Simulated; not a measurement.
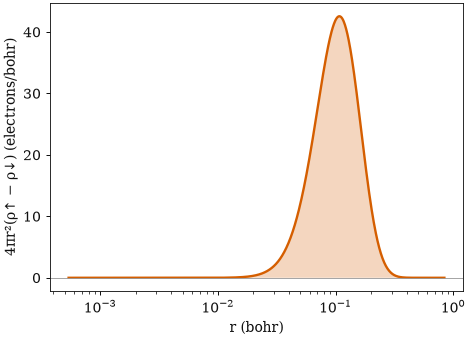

The Np⁷⁰⁺ ion; electrons: [Ar] 3d5 (high spin). Level of theory: scalar-relativistic Kohn-Sham, PBE, spin-polarised, spherical densities, finite nucleus. Computed with the in-house radial solver.

The plot shows the radial spin density.

**Describe it and give its main numbers.**

The curve integrates to 5 unpaired electrons, held by 3d (+5). Its largest value, 42.6 electrons/bohr, lies near r = 0.11 bohr. Regions of the opposite sign are negligible.

Time and hardware: the run behind this took 0.12 s of wall time on one thread (processor not recorded).
